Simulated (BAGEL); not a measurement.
**C5H10O (SMILES CC(=O)C(C)C) at HF/6-31G(d) (density fitting with cc-pvqz-jkfit, spherical functions)**

Aim: the energy change on altering one bond length of C5H10O at HF/6-31G* (density fitting with cc-pvqz-jkfit, spherical functions), from 2 runs. 

The calculation is run with BAGEL 1.2.2.

### 1 Starting point

The species is C5H10O (16 atoms), meant as a singlet with charge 0. As SMILES, `CC(=O)C(C)C`. Geometry: relaxed at PBE0-D4/def2-TZVP. This is one conformer, not always the lowest.

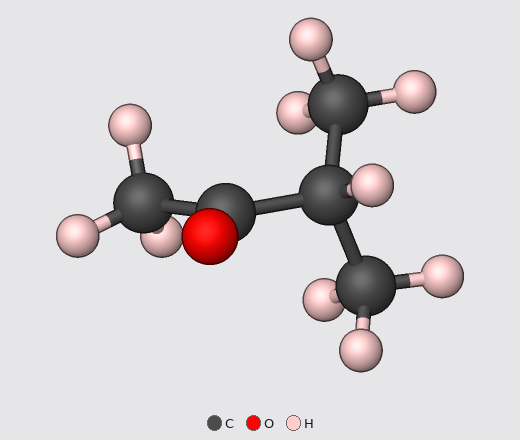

The structure, seen from a chosen angle (carbon dark grey, oxygen red, hydrogen pink).

### 2 The energy at HF/6-31G(d) (density fitting with cc-pvqz-jkfit, spherical functions)

The input, hf.json:

```json
{ "bagel" : [

{
  "title" : "molecule",
  "basis" : "6-31gs.json",
  "df_basis" : "cc-pvqz-jkfit",
  "angstrom" : true,
  "geometry" : [
    { "atom" : "C", "xyz" : [      -0.640620,      -1.190450,       1.323980 ] },
    { "atom" : "C", "xyz" : [       0.627870,      -0.466520,       0.954210 ] },
    { "atom" : "O", "xyz" : [       1.658330,      -0.667760,       1.549280 ] },
    { "atom" : "C", "xyz" : [       0.578200,       0.512790,      -0.205710 ] },
    { "atom" : "C", "xyz" : [       0.660230,      -0.264640,      -1.518780 ] },
    { "atom" : "C", "xyz" : [      -0.643320,       1.420990,      -0.173280 ] },
    { "atom" : "H", "xyz" : [      -1.307600,      -0.503460,       1.853310 ] },
    { "atom" : "H", "xyz" : [      -1.180290,      -1.539990,       0.440930 ] },
    { "atom" : "H", "xyz" : [      -0.405240,      -2.027840,       1.978070 ] },
    { "atom" : "H", "xyz" : [       1.485130,       1.115840,      -0.105940 ] },
    { "atom" : "H", "xyz" : [       1.549310,      -0.897410,      -1.549440 ] },
    { "atom" : "H", "xyz" : [      -0.218190,      -0.899850,      -1.662840 ] },
    { "atom" : "H", "xyz" : [       0.706950,       0.428270,      -2.362200 ] },
    { "atom" : "H", "xyz" : [      -1.569320,       0.856310,      -0.309180 ] },
    { "atom" : "H", "xyz" : [      -0.586190,       2.154050,      -0.981280 ] },
    { "atom" : "H", "xyz" : [      -0.715250,       1.969690,       0.768850 ] }
  ]
},

{
  "title" : "hf"
},

{
  "title" : "print",
  "file" : "orbitals.molden",
  "orbitals" : true
}

]}
```

The basis set 6-31G* is read from a file made from the Basis Set Exchange's data (not shown).

Run with:

```console
$ BAGEL_NUM_THREADS=1 BAGEL hf.json > hf.out
```

Standard output:

```text
* using 1 threads per process

  ===============================================================
  ===============================================================

  *** Geometry ***

  { "atom" : "C", "xyz" : [     -1.210596,     -2.249624,      2.501960 ] },
  { "atom" : "C", "xyz" : [      1.186502,     -0.881595,      1.803196 ] },
  { "atom" : "O", "xyz" : [      3.133790,     -1.261884,      2.927715 ] },
  { "atom" : "C", "xyz" : [      1.092640,      0.969033,     -0.388736 ] },
  { "atom" : "C", "xyz" : [      1.247654,     -0.500097,     -2.870078 ] },
  { "atom" : "C", "xyz" : [     -1.215699,      2.685282,     -0.327452 ] },
  { "atom" : "H", "xyz" : [     -2.471006,     -0.951402,      3.502248 ] },
  { "atom" : "H", "xyz" : [     -2.230425,     -2.910159,      0.833237 ] },
  { "atom" : "H", "xyz" : [     -0.765793,     -3.832062,      3.738011 ] },
  { "atom" : "H", "xyz" : [      2.806489,      2.108632,     -0.200198 ] },
  { "atom" : "H", "xyz" : [      2.927772,     -1.695859,     -2.928017 ] },
  { "atom" : "H", "xyz" : [     -0.412319,     -1.700470,     -3.142312 ] },
  { "atom" : "H", "xyz" : [      1.335942,      0.809313,     -4.463911 ] },
  { "atom" : "H", "xyz" : [     -2.965585,      1.618191,     -0.584266 ] },
  { "atom" : "H", "xyz" : [     -1.107739,      4.070565,     -1.854350 ] },
  { "atom" : "H", "xyz" : [     -1.351627,      3.722175,      1.452916 ] },

  Number of auxiliary basis functions:     1146

  Since a DF basis is specified, we compute 2- and 3-index integrals:
    o Being stored without compression. Storage requirement is 0.099 GB

  Number of basis functions:      104
  Number of electrons      :       48

    * METHOD: MOLECULE                             3.39

  *** RHF ***

  === Nuclear Repulsion ===
   245.8480268234

      * DIIS with orbital gradients will be used.

  === RHF iteration (6-31gs.json) ===
      0       -269.76394438          0.01688738           0.56
      1       -269.93952685          0.01109067           0.54
      2       -270.02150637          0.00229754           0.54
      3       -270.02626111          0.00075099           0.54
      4       -270.02681047          0.00017098           0.54
      5       -270.02688518          0.00006993           0.54
      6       -270.02689538          0.00002911           0.54
      7       -270.02689692          0.00000741           0.55
      8       -270.02689701          0.00000164           0.55
      9       -270.02689701          0.00000088           0.55
     10       -270.02689701          0.00000021           0.54
     11       -270.02689701          0.00000007           0.54
     12       -270.02689701          0.00000003           0.54
     13       -270.02689701          0.00000002           0.54
     14       -270.02689701          0.00000001           0.55
    * SCF iteration converged.

    * Permanent dipole moment:
           (    1.034134,    -0.255884,     0.673250) a.u.

    * METHOD: HF                                   9.21

    * METHOD: PRINT                                0.05

  ===============================================================
```

Run time: 13 s. Hardware: 1 thread of Arm Neoverse N1, shared host; peak memory 0.32 GiB.

### 3 The distorted shape at the same level

The input, input.json:

```json
{ "bagel": [

{
  "title": "molecule",
  "basis": "6-31gs.json",
  "df_basis": "cc-pvqz-jkfit",
  "angstrom": true,
  "geometry": [
    { "atom": "C", "xyz": [   -0.711228,   -0.939254,    1.127769 ] },
    { "atom": "C", "xyz": [    0.557262,   -0.215324,    0.757999 ] },
    { "atom": "O", "xyz": [    1.587722,   -0.416564,    1.353069 ] },
    { "atom": "C", "xyz": [    0.507592,    0.763986,   -0.401921 ] },
    { "atom": "C", "xyz": [    0.589622,   -0.013444,   -1.714991 ] },
    { "atom": "C", "xyz": [   -0.713928,    1.672186,   -0.369491 ] },
    { "atom": "H", "xyz": [   -1.378208,   -0.252264,    1.657099 ] },
    { "atom": "H", "xyz": [   -1.250898,   -1.288794,    0.244719 ] },
    { "atom": "H", "xyz": [   -0.405240,   -2.027840,    1.978070 ] },
    { "atom": "H", "xyz": [    1.414522,    1.367036,   -0.302151 ] },
    { "atom": "H", "xyz": [    1.478702,   -0.646214,   -1.745651 ] },
    { "atom": "H", "xyz": [   -0.288798,   -0.648654,   -1.859051 ] },
    { "atom": "H", "xyz": [    0.636342,    0.679466,   -2.558411 ] },
    { "atom": "H", "xyz": [   -1.639928,    1.107506,   -0.505391 ] },
    { "atom": "H", "xyz": [   -0.656798,    2.405246,   -1.177491 ] },
    { "atom": "H", "xyz": [   -0.785858,    2.220886,    0.572639 ] }
  ]
},
{
  "title": "hf"
},
{
  "title": "print",
  "file": "orbitals.molden",
  "orbitals": true
}

]}
```

The basis set 6-31G* is read from a file made from the Basis Set Exchange's data (not shown).

Run with:

```console
$ BAGEL_NUM_THREADS=1 BAGEL input.json > input.out
```

Standard output:

```text
* using 1 threads per process

  ===============================================================
  ===============================================================

  *** Geometry ***

  { "atom" : "C", "xyz" : [     -1.344026,     -1.774933,      2.131175 ] },
  { "atom" : "C", "xyz" : [      1.053073,     -0.406903,      1.432411 ] },
  { "atom" : "O", "xyz" : [      3.000360,     -0.787192,      2.556930 ] },
  { "atom" : "C", "xyz" : [      0.959210,      1.443724,     -0.759521 ] },
  { "atom" : "C", "xyz" : [      1.114224,     -0.025405,     -3.240863 ] },
  { "atom" : "C", "xyz" : [     -1.349128,      3.159974,     -0.698237 ] },
  { "atom" : "H", "xyz" : [     -2.604436,     -0.476710,      3.131463 ] },
  { "atom" : "H", "xyz" : [     -2.363855,     -2.435468,      0.462452 ] },
  { "atom" : "H", "xyz" : [     -0.765793,     -3.832062,      3.738011 ] },
  { "atom" : "H", "xyz" : [      2.673059,      2.583324,     -0.570983 ] },
  { "atom" : "H", "xyz" : [      2.794342,     -1.221167,     -3.298802 ] },
  { "atom" : "H", "xyz" : [     -0.545749,     -1.225778,     -3.513097 ] },
  { "atom" : "H", "xyz" : [      1.202512,      1.284005,     -4.834696 ] },
  { "atom" : "H", "xyz" : [     -3.099015,      2.092883,     -0.955051 ] },
  { "atom" : "H", "xyz" : [     -1.241168,      4.545256,     -2.225136 ] },
  { "atom" : "H", "xyz" : [     -1.485056,      4.196866,      1.082131 ] },

  Number of auxiliary basis functions:     1146

  Since a DF basis is specified, we compute 2- and 3-index integrals:
    o Being stored without compression. Storage requirement is 0.099 GB

  Number of basis functions:      104
  Number of electrons      :       48

    * METHOD: MOLECULE                             3.31

  *** RHF ***

  === Nuclear Repulsion ===
   244.6275047693

      * DIIS with orbital gradients will be used.

  === RHF iteration (6-31gs.json) ===
      0       -269.71831865          0.01686106           0.55
      1       -269.89450576          0.01110271           0.54
      2       -269.97746369          0.00233412           0.54
      3       -269.98238039          0.00079325           0.54
      4       -269.98299047          0.00017729           0.54
      5       -269.98307414          0.00006986           0.55
      6       -269.98308497          0.00002669           0.54
      7       -269.98308627          0.00000705           0.55
      8       -269.98308634          0.00000132           0.54
      9       -269.98308634          0.00000061           0.54
     10       -269.98308634          0.00000020           0.54
     11       -269.98308634          0.00000010           0.54
     12       -269.98308634          0.00000005           0.54
     13       -269.98308634          0.00000002           0.54
     14       -269.98308634          0.00000001           0.54
    * SCF iteration converged.

    * Permanent dipole moment:
           (    1.026496,    -0.347749,     0.745264) a.u.

    * METHOD: HF                                   9.18

    * METHOD: PRINT                                0.05

  ===============================================================
```

It took 13 s on 1 thread of Arm Neoverse N1, shared host; peak memory 0.32 GiB.

### 4 What came out

At HF/6-31G* (density fitting with cc-pvqz-jkfit, spherical functions):

| quantity | value |
| --- | --- |
| first shape: total energy | -270.02690 Eh |
| first shape: dipole moment | 3.20 D |
| first shape: HOMO energy | -10.80 eV |
| first shape: LUMO energy | 4.50 eV |
| first shape: HOMO–LUMO gap | 15.30 eV |
| distorted shape: total energy | -269.98309 Eh |
| distorted shape: dipole moment | 3.34 D |
| distorted shape: HOMO energy | -10.86 eV |
| distorted shape: LUMO energy | 4.37 eV |
| distorted shape: HOMO–LUMO gap | 15.23 eV |
| energy change with the C1–H9 bond stretched from 1.088 to 1.415 Å | 1.192 eV |

What this shows: With the C1–H9 bond stretched from 1.088 to 1.415 Å the energy rises by 1.19 eV (115 kJ/mol). The first shape isn't relaxed at this level, so the change isn't measured from a minimum.
